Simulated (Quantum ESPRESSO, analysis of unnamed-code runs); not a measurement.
## Vibrations at O_Si (A centre) in Si (Fd-3m) from displaced atoms (Quantum ESPRESSO)

Aim: the highest vibrational modes at O_Si (A centre) in Si (Fd-3m), charge 0, from forces under small displacements. Model: a cell of 32 host atoms with 1 Si taken out and 1 O put in.

Calculated with Quantum ESPRESSO 7.5; Quantum ESPRESSO plane-wave DFT, PBE, GBRV 1.5 PBE potentials; relaxation and finite-displacement force constants of a defect supercell.

### Step 1. The structure

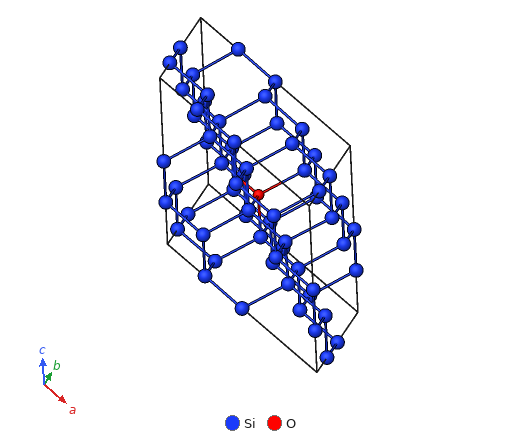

The cell as given, slightly off an axis (silicon blue, oxygen red). Some periodic images of atoms are drawn too.

The cell holds 32 atoms: 31 Si and 1 O. Cell: a = 9.471 Å, b = 9.471 Å, c = 9.471 Å, α = 109.5°, β = 109.5°, γ = 109.5°. It derives from Si. Nearest the centre at fractional (0.250, 0.250, 0.500): O6 at 0.02 Å, Si18 at 2.35 Å, Si21 at 2.36 Å, Si27 at 2.38 Å, Si22 at 2.38 Å, Si11 at 3.85 Å, Si12 at 3.85 Å, Si3 at 3.85 Å.

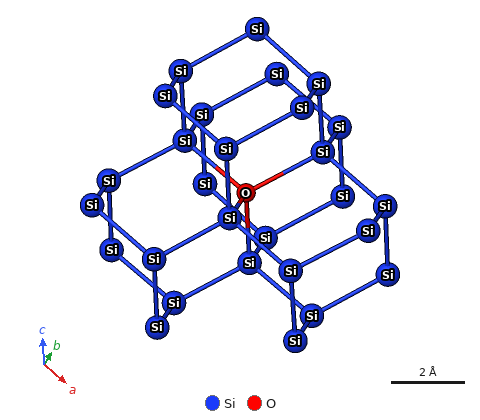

The atoms within 5 Å of the centre.

The host's cell was relaxed beforehand at this level; the supercell's shortest repeat is 9.5 Å, and it is sampled at the zone centre.

### Step 2. Relaxation

Harmonic modes want a structure without forces; the start is slightly displaced and has no symmetry.

Input file pw.in:

```
&CONTROL
  calculation = 'relax'
  prefix = 'pwscf'
  outdir = './tmp'
  pseudo_dir = './pseudo'
  tprnfor = .true.
  disk_io = 'low'
  nstep = 90
  forc_conv_thr = 0.00047
  etot_conv_thr = 0.0001
/
&SYSTEM
  ibrav = 0
  nat = 32
  ntyp = 2
  ecutwfc = 45
  ecutrho = 360
  nbnd = 73
  occupations = 'smearing'
  smearing = 'fd'
  degauss = 0.00073499
  nosym = .true.
/
&ELECTRONS
  conv_thr = 3d-08
  electron_maxstep = 100
  mixing_beta = 0.5
/
&IONS
  ion_dynamics = 'bfgs'
/
ATOMIC_SPECIES
Si    28.0850 si_pbe_v1.uspp.F.UPF
O     15.9990 o_pbe_v1.2.uspp.F.UPF
CELL_PARAMETERS angstrom
  -5.4682344689    5.4682344689    5.4682344689
   5.4682344689   -5.4682344689    5.4682344689
   5.4682344689    5.4682344689   -5.4682344689
ATOMIC_POSITIONS crystal
Si     0.0000337509   -0.0003743087    0.0004114340
Si    -0.0019837079    0.2474184011    0.7481548945
Si     0.0011630930    0.4994074007    0.5019206732
Si     0.0011613379    0.7496384740    0.2498208295
Si     0.2486836887    0.0001044612    0.7488683910
O      0.2475286855    0.2503260021    0.4991099805
Si     0.2457052782    0.4948663168    0.2456236874
Si     0.2486336786    0.7500496137   -0.0020608173
Si     0.4962917318   -0.0032368884    0.4999586066
Si     0.5000888880    0.2494165614    0.2491946297
Si     0.4980026382    0.4965592347   -0.0027539360
Si     0.5003475033    0.7477830524    0.7503457168
Si     0.7504125501   -0.0008450472    0.2511683865
Si     0.7502389884    0.2499342747   -0.0000016977
Si     0.7519681357    0.5001834700    0.7484241958
Si     0.7513423940    0.7480417025    0.4990566946
Si     0.0037891704    0.0001656695    0.7518638733
Si     0.0008931665    0.2491460690    0.4984573092
Si     0.0008454186    0.4996498420    0.2506777253
Si     0.0010463071    0.7499884588    0.0028881856
Si     0.2495391028    0.0004531723    0.4996431632
Si     0.2489363602    0.2481025999    0.2475771483
Si     0.2497554433    0.4994174117    0.0028034449
Si     0.2481545465    0.7461773830    0.7497973675
Si     0.5015906341    0.0010888045    0.2492313011
Si     0.4990456847    0.2504400342    0.0004967652
Si     0.5015025478    0.4990697816    0.7517464513
Si     0.5003179527    0.7494178411    0.5000670811
Si     0.7484561901   -0.0002863891   -0.0017985943
Si     0.7524951604    0.2502873514    0.7509910144
Si     0.7504505725    0.4995007349    0.5008836089
Si     0.7507927368    0.7522431948    0.2514356464
K_POINTS gamma
```

On the command line:

```sh
$ OMP_NUM_THREADS=1 mpirun -n 4 pw.x -in pw.in > pw.out
```

What it wrote:

```text
[shortened: banners, details of potentials and solvers, and blank lines are left out]
     gamma-point specific algorithms are used
     bravais-lattice index     =            0
     lattice parameter (alat)  =      17.8981  a.u.
     unit-cell volume          =    4413.6509 (a.u.)^3
     number of atoms/cell      =           32
     number of atomic types    =            2
     number of electrons       =       130.00
     number of Kohn-Sham states=           73
     kinetic-energy cutoff     =      45.0000  Ry
     charge density cutoff     =     360.0000  Ry
     scf convergence threshold =      3.0E-08
     mixing beta               =       0.5000
     number of iterations used =            8  plain     mixing
     energy convergence thresh.=      1.0E-04
     force convergence thresh. =      4.7E-04
     Exchange-correlation= SLA  PW   PBE  PBE
                           (   1   4   3   4   0   0   0)
     nstep                     =           90
     crystal axes: (cart. coord. in units of alat)
               a(1) = (  -0.577350   0.577350   0.577350 )
               a(2) = (   0.577350  -0.577350   0.577350 )
               a(3) = (   0.577350   0.577350  -0.577350 )
     PseudoPot. # 1 for Si read from file:
     si_pbe_v1.uspp.F.UPF
     Pseudo is Ultrasoft + core correction, Zval =  4.0
[...]
PseudoPot. # 2 for O  read from file:
     o_pbe_v1.2.uspp.F.UPF
     Pseudo is Ultrasoft + core correction, Zval =  6.0
[...]
atomic species   valence    mass     pseudopotential
     Si                4.00    28.08500     Si( 1.00)
     O                 6.00    15.99900     O ( 1.00)
     No symmetry found
     site n.     atom                  positions (alat units)
         1        Si     tau(   1) = (   0.0000019   0.0004731  -0.0004342  )
         2        Si     tau(   2) = (   0.5759398   0.2879551  -0.2902456  )
         3        Si     tau(   3) = (   0.5774455   0.0021226  -0.0007795  )
         4        Si     tau(   4) = (   0.5763676  -0.2878994   0.2892404  )
[...]
number of k points=     1  Fermi-Dirac smearing, width (Ry)=  0.0007
                       cart. coord. in units 2pi/alat
        k(    1) = (   0.0000000   0.0000000   0.0000000), wk =   2.0000000
     Dense  grid:   254638 G-vectors     FFT dimensions: ( 120, 120, 120)
     Smooth grid:    90157 G-vectors     FFT dimensions: (  80,  80,  80)
     starting charge     129.9792, renormalised to     130.0000
     Self-consistent Calculation
     iteration #  1     ecut=    45.00 Ry     beta= 0.50
     total energy              =    -329.17654103 Ry
     estimated scf accuracy    <       1.29928040 Ry
     iteration #  2     ecut=    45.00 Ry     beta= 0.50
     total energy              =    -328.94704477 Ry
     estimated scf accuracy    <       2.04492591 Ry
     iteration #  3     ecut=    45.00 Ry     beta= 0.50
     total energy              =    -329.31919634 Ry
     estimated scf accuracy    <       0.45055328 Ry
[...]
estimated scf accuracy    <       0.00000307 Ry
[... 764 further cycles ...]
     iteration #  5     ecut=    45.00 Ry     beta= 0.50
     total energy              =    -329.49008017 Ry
     estimated scf accuracy    <          3.0E-09 Ry
     iteration #  6     ecut=    45.00 Ry     beta= 0.50
     total energy              =    -329.49008017 Ry
     estimated scf accuracy    <          7.1E-10 Ry
     iteration #  7     ecut=    45.00 Ry     beta= 0.50
     End of self-consistent calculation
          k = 0.0000 0.0000 0.0000 ( 11272 PWs)   bands (ev):
   -14.3938  -5.7749  -4.7561  -4.0292  -4.0010  -3.9721  -3.9423  -3.9179
    -3.8617  -3.8151  -3.7774  -3.6749  -3.6195  -2.7721  -2.6695  -1.8817
    -1.8742  -1.6762  -1.6701  -1.1515  -0.8927   0.1308   0.3682   0.4288
     0.4590   0.4637   0.4805   0.4943   0.5082   0.5789   0.7626   1.0727
[...]
7.6052
     the Fermi energy is     6.2310 ev
!    total energy              =    -329.49008017 Ry
     estimated scf accuracy    <          8.9E-11 Ry
     smearing contrib. (-TS)   =      -0.00000000 Ry
     internal energy E=F+TS    =    -329.49008017 Ry
     The total energy is F=E-TS. E is the sum of the following terms:
     one-electron contribution =      46.55604720 Ry
     hartree contribution      =      35.68891032 Ry
     xc contribution           =    -140.11929998 Ry
     ewald contribution        =    -271.61573771 Ry
     convergence has been achieved in   7 iterations
     Forces acting on atoms (cartesian axes, Ry/au):
     atom    1 type  1   force =    -0.00029828   -0.00033401    0.00023744
     atom    2 type  1   force =    -0.00008015    0.00008847   -0.00011571
     atom    3 type  1   force =    -0.00016811   -0.00000139   -0.00016194
     atom    4 type  1   force =     0.00034793   -0.00010867    0.00010537
[...]
Total force =     0.001795     Total SCF correction =     0.000012
     Energy error            =      7.1E-06 Ry
     Gradient error          =      6.2E-04 Ry/Bohr
     number of scf cycles    =  86
     number of bfgs steps    =  85
     energy             old  =    -329.4900730639 Ry
     energy             new  =    -329.4900801666 Ry
     CASE: energy            _new < energy            _old
     new trust radius        =       0.0030524452 bohr
     new conv_thr            =       0.0000000003 Ry
ATOMIC_POSITIONS (crystal)
Si               0.0318767922        0.0311233908        0.0472938884
Si              -0.0068686836        0.2453004116        0.7565280945
Si               0.0303963217        0.4822547308        0.4998478954
Si              -0.0105737580        0.7354622637        0.2432083632
[...]
Self-consistent Calculation
     iteration #  1     ecut=    45.00 Ry     beta= 0.50
     total energy              =    -329.49008493 Ry
     estimated scf accuracy    <       0.00000204 Ry
     iteration #  2     ecut=    45.00 Ry     beta= 0.50
     total energy              =    -329.49008514 Ry
     estimated scf accuracy    <       0.00000055 Ry
     iteration #  3     ecut=    45.00 Ry     beta= 0.50
     total energy              =    -329.49008523 Ry
     estimated scf accuracy    <       0.00000019 Ry
[...]
estimated scf accuracy    <       0.00000002 Ry
     iteration #  5     ecut=    45.00 Ry     beta= 0.50
     total energy              =    -329.49008525 Ry
     estimated scf accuracy    <          2.5E-09 Ry
     iteration #  6     ecut=    45.00 Ry     beta= 0.50
     total energy              =    -329.49008526 Ry
     estimated scf accuracy    <          4.0E-10 Ry
     iteration #  7     ecut=    45.00 Ry     beta= 0.50
     End of self-consistent calculation
          k = 0.0000 0.0000 0.0000 ( 11272 PWs)   bands (ev):
   -14.3944  -5.7751  -4.7556  -4.0302  -4.0014  -3.9725  -3.9430  -3.9177
    -3.8623  -3.8149  -3.7777  -3.6744  -3.6191  -2.7727  -2.6692  -1.8817
    -1.8747  -1.6755  -1.6698  -1.1516  -0.8930   0.1310   0.3681   0.4285
     0.4586   0.4636   0.4802   0.4941   0.5079   0.5790   0.7630   1.0727
[...]
7.6046
     the Fermi energy is     6.2304 ev
!    total energy              =    -329.49008526 Ry
     estimated scf accuracy    <          4.5E-11 Ry
     smearing contrib. (-TS)   =      -0.00000000 Ry
     internal energy E=F+TS    =    -329.49008526 Ry
     The total energy is F=E-TS. E is the sum of the following terms:
     one-electron contribution =      46.55989988 Ry
     hartree contribution      =      35.68633082 Ry
     xc contribution           =    -140.11896846 Ry
     ewald contribution        =    -271.61734750 Ry
     convergence has been achieved in   7 iterations
     Forces acting on atoms (cartesian axes, Ry/au):
     atom    1 type  1   force =    -0.00019343   -0.00028665    0.00033042
     atom    2 type  1   force =    -0.00015676    0.00001220   -0.00004124
     atom    3 type  1   force =    -0.00017396    0.00008836   -0.00004458
     atom    4 type  1   force =     0.00028634   -0.00000772    0.00008768
[...]
Total force =     0.001476     Total SCF correction =     0.000008
     Energy error            =      5.1E-06 Ry
     Gradient error          =      4.6E-04 Ry/Bohr
     bfgs converged in  87 scf cycles and  86 bfgs steps
     (criteria: energy <  1.0E-04 Ry, force <  4.7E-04 Ry/Bohr)
     End of BFGS Geometry Optimization
     Final energy             =    -329.4900852556 Ry
Begin final coordinates
ATOMIC_POSITIONS (crystal)
Si               0.0318767922        0.0311233908        0.0472938884
Si              -0.0068686836        0.2453004116        0.7565280945
Si               0.0303963217        0.4822547308        0.4998478954
Si              -0.0105737580        0.7354622637        0.2432083632
[...]
End final coordinates
   JOB DONE.
```

Run time: 25 min. Hardware: 4 MPI ranks of Arm Neoverse V1, shared host; peak memory 1.6 GiB; 1.6 h of CPU time.

Relaxation path (22 of 87):

| step | energy less that of the first step (eV) |
| --- | --- |
| 0 | 0.0000 |
| 4 | -0.4621 |
| 8 | -0.6334 |
| 12 | -0.6437 |
| 16 | -0.6768 |
| 20 | -0.7447 |
| 25 | -1.0290 |
| 29 | -1.2144 |
| 33 | -1.4313 |
| 37 | -1.5950 |
| 41 | -1.6192 |
| 45 | -1.6289 |
| 49 | -1.6334 |
| 53 | -1.6361 |
| 57 | -1.6448 |
| 61 | -1.6693 |
| 66 | -1.7264 |
| 70 | -1.7813 |
| 74 | -1.8029 |
| 78 | -1.8101 |
| 82 | -1.8115 |
| 86 | -1.8120 |

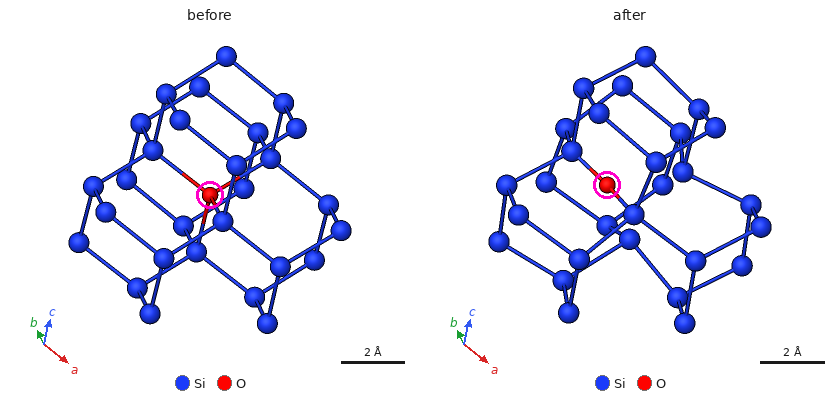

Before and after: the atoms that start within 5 Å of the centre. O6, which moves most, is ringed if it is among them.

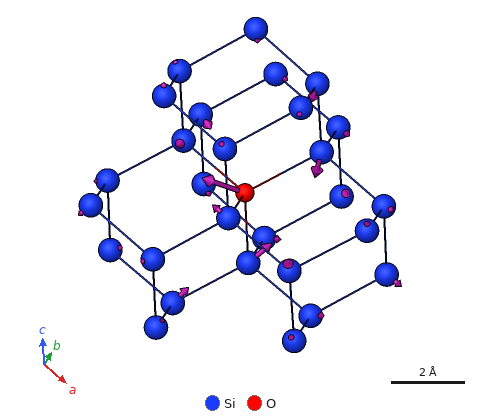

Displacements in the relaxation near the centre, scaled; the longest in the cell stands for 1.30 Å.

The atoms that moved most (Å):

| atom | dx | dy | dz | length |
| --- | --- | --- | --- | --- |
| O6 | -0.020 | 0.018 | -1.298 | 1.298 |
| Si22 | 0.406 | 0.405 | 0.209 | 0.611 |
| Si27 | -0.393 | -0.412 | 0.209 | 0.607 |
| Si9 | 0.253 | -0.254 | 0.107 | 0.374 |
| Si1 | 0.254 | 0.258 | 0.090 | 0.374 |
| Si3 | -0.265 | 0.242 | 0.077 | 0.367 |
| Si11 | -0.238 | -0.246 | 0.103 | 0.357 |
| Si18 | -0.170 | 0.186 | -0.212 | 0.329 |

Final coordinates:

```
CELL_PARAMETERS angstrom
-5.46823 5.46823 5.46823
5.46823 -5.46823 5.46823
5.46823 5.46823 -5.46823
ATOMIC_POSITIONS crystal
Si 0.03188 0.03112 0.04729
Si 0.99313 0.24530 0.75653
Si 0.03040 0.48225 0.49985
Si 0.98943 0.73546 0.24321
Si 0.24604 0.99244 0.75656
O 0.13054 0.12988 0.49900
Si 0.27123 0.51639 0.25498
Si 0.24773 0.74709 0.99955
Si 0.48291 0.02968 0.49984
Si 0.51705 0.27048 0.25499
Si 0.48489 0.48425 0.95301
Si 0.51602 0.76106 0.74452
Si 0.73633 0.98878 0.24331
Si 0.74788 0.24701 0.99954
Si 0.76180 0.51535 0.74456
Si 0.74904 0.74826 0.49989
Si 0.00343 0.00272 0.76916
Si 0.99853 0.21423 0.49993
Si 0.01104 0.49306 0.24523
Si 0.00623 0.76236 0.01040
Si 0.21482 0.99780 0.49985
Si 0.30507 0.30436 0.32178
Si 0.25266 0.49507 0.98919
Si 0.26568 0.74794 0.75414
Si 0.49385 0.01033 0.24523
Si 0.49583 0.25202 0.98926
Si 0.48297 0.48224 0.67810
Si 0.50402 0.77976 0.49980
Si 0.76310 0.00547 0.01043
Si 0.74865 0.26498 0.75414
Si 0.78047 0.50314 0.49978
Si 0.73457 0.73384 0.23093
```

From the first step to the last the energy fell by 1.812 eV, and the largest move was 1.30 Å (O6).

### Step 3. Displaced atoms

Forces at +u and −u give one row of force constants by a central difference; the threshold is tighter, since small differences of forces are read.

8 atoms, the light atom and those nearest to it (Si2, Si4, Si5, O6, Si13, Si18, Si21 and Si22) are moved by ±0.015 Å along x, y and z, one at a time: 48 runs. The first:

Input file pw.in:

```
&CONTROL
  calculation = 'scf'
  prefix = 'pwscf'
  outdir = './tmp'
  pseudo_dir = './pseudo'
  tprnfor = .true.
  disk_io = 'low'
/
&SYSTEM
  ibrav = 0
  nat = 32
  ntyp = 2
  ecutwfc = 45
  ecutrho = 360
  nbnd = 73
  occupations = 'smearing'
  smearing = 'fd'
  degauss = 0.00073499
  nosym = .true.
/
&ELECTRONS
  conv_thr = 6d-10
  electron_maxstep = 100
  mixing_beta = 0.5
  startingpot = 'file'
  startingwfc = 'file'
/
ATOMIC_SPECIES
Si    28.0850 si_pbe_v1.uspp.F.UPF
O     15.9990 o_pbe_v1.2.uspp.F.UPF
CELL_PARAMETERS angstrom
  -5.4682344689    5.4682344689    5.4682344689
   5.4682344689   -5.4682344689    5.4682344689
   5.4682344689    5.4682344689   -5.4682344689
ATOMIC_POSITIONS crystal
Si     0.0318767922    0.0311233908    0.0472938884
Si    -0.0068686836    0.2466719695    0.7578996524
Si     0.0303963217    0.4822547308    0.4998478954
[... 2 atom lines left out ...]
O      0.1305439835    0.1298808398    0.4990008665
[... 11 atom lines left out ...]
Si    -0.0014654723    0.2142349380    0.4999262418
[... 2 atom lines left out ...]
Si     0.2148218472   -0.0022022050    0.4998539935
Si     0.3050729927    0.3043554647    0.3217847149
[... 4 atom lines left out ...]
Si     0.4829701026    0.4822395349    0.6781037902
[... 4 atom lines left out ...]
Si     0.7345743424    0.7338448946    0.2309346008
K_POINTS gamma
```

What it wrote:

```text
[shortened: banners, details of potentials and solvers, and blank lines are left out]
[banner, memory and clock lines left out]
     gamma-point specific algorithms are used
     bravais-lattice index     =            0
     lattice parameter (alat)  =      17.8981  a.u.
     unit-cell volume          =    4413.6509 (a.u.)^3
     number of atoms/cell      =           32
     number of atomic types    =            2
     number of electrons       =       130.00
     number of Kohn-Sham states=           73
     kinetic-energy cutoff     =      45.0000  Ry
     charge density cutoff     =     360.0000  Ry
     scf convergence threshold =      6.0E-10
     mixing beta               =       0.5000
     number of iterations used =            8  plain     mixing
     Exchange-correlation= SLA  PW   PBE  PBE
                           (   1   4   3   4   0   0   0)
     crystal axes: (cart. coord. in units of alat)
               a(1) = (  -0.577350   0.577350   0.577350 )
[...]
The initial density is read from file :
     ./tmp/pwscf.save/charge-density
     Self-consistent Calculation
     iteration #  1     ecut=    45.00 Ry     beta= 0.50
     total energy              =    -329.48891099 Ry
     estimated scf accuracy    <       0.00300504 Ry
     iteration #  2     ecut=    45.00 Ry     beta= 0.50
[...]
total energy              =    -329.48997148 Ry
     estimated scf accuracy    <          1.8E-09 Ry
     iteration # 10     ecut=    45.00 Ry     beta= 0.50
[...]
k = 0.0000 0.0000 0.0000 ( 11272 PWs)   bands (ev):
   -14.3954  -5.7758  -4.7524  -4.0294  -4.0021  -3.9732  -3.9452  -3.9212
[...]
the Fermi energy is     6.2306 ev
!    total energy              =    -329.48997148 Ry
     estimated scf accuracy    <          2.8E-10 Ry
[...]
convergence has been achieved in  10 iterations
     Forces acting on atoms (cartesian axes, Ry/au):
     atom    1 type  1   force =    -0.00035685   -0.00012373    0.00019914
[...]
Total force =     0.009476     Total SCF correction =     0.000026
```

Wall time 18 s (4 MPI ranks); peak memory 0.97 GiB; 71 s of CPU time.

Force on O6 when it is itself moved (eV/Å):

| move | Fx | Fy | Fz |
| --- | --- | --- | --- |
| −x | 0.2686 | -0.2288 | 0.0042 |
| +x | -0.2629 | 0.2453 | 0.0045 |
| −y | -0.2341 | 0.2737 | 0.0042 |
| +y | 0.2401 | -0.2576 | 0.0045 |
| −z | 0.0028 | 0.0080 | 0.0531 |
| +z | 0.0031 | 0.0084 | -0.0501 |

The 48 runs took 15 min together.

### Step 4. The modes

The force constants among the moved atoms are symmetrised, corrected on the diagonal by the sum over all atoms, weighted by the masses and diagonalised.

Frequencies (cm⁻¹): 145, 166, 172, 193, 209, 219, 253, 259, 279, 333, 338, 348, 356, 358, 358, 365, 366, 369, 404, 406, 458, 463, 503, 842.

The highest, neighbours within 1.3 cm⁻¹ together:

| mode (cm⁻¹) | modes | mostly on | share |
| --- | --- | --- | --- |
| 842 | 1 | O6 | 0.79 |
| 503 | 1 | 2 Si atoms | 0.93 |
| 463 | 1 | 6 Si atoms | 1.00 |
| 458 | 1 | 6 Si atoms | 1.00 |
| 406 | 1 | 6 Si atoms | 1.00 |
| 404 | 1 | 6 Si atoms | 0.99 |
| 369 | 1 | 4 Si atoms | 0.97 |
| 366 | 1 | 4 Si atoms | 0.98 |

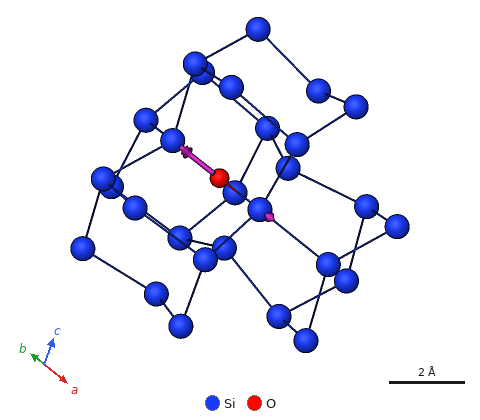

Displacements in the mode at 842 cm⁻¹; arrows are exaggerated.

With one mass changed (modes that lie mostly on that atom and can be followed):

| atom | new mass (u) | mode (cm⁻¹) | with the new mass (cm⁻¹) | old over new |
| --- | --- | --- | --- | --- |
| O6 | 17.999 | 842 | 804 | 1.047 |
| O6 | 17.999 | 172 | 166 | 1.033 |
| O6 | 17.999 | 145 | 140 | 1.042 |

### Step 5. What came out

```json
{"atoms displaced": "8", "highest modes": "842, 503, 463, 458 cm⁻¹", "highest mode lies on": "O6, share 0.79"}
```

What this shows: The highest mode lies at 842 cm⁻¹, with a share of 0.79 on O6. In the relaxed cell the nearest neighbours of O6 are Si18 at 1.69 Å, Si21 at 1.69 Å and Si13 at 3.17 Å. A mass of 18.00 u on O6 moves the 842 cm⁻¹ mode to 804 cm⁻¹, a ratio of 1.047 against 1.061 for the atom alone on a fixed wall. The host's spectrum isn't part of this session; modes inside it are discrete here only because the other atoms are held. The runs told in this session's steps took 39 min of wall time together, on 4 MPI ranks. Limits: harmonic modes at zero temperature, one cell at the zone centre, and PBE's own bond lengths, which move frequencies by a few per cent; hydrogen in a bridge or a short hydrogen bond is strongly anharmonic, and modes on the outer displaced atoms depend on the cut.

[Logs are printed without paths, hosts, clocks, repeated set-up lines and the standing remarks that a program may print on its own settings, such as how far it seeks lower states.]

[Hosts, paths, dates, database ids (printed as entryN), source tags and the programs' standing remarks are cut or masked in the printed files.]
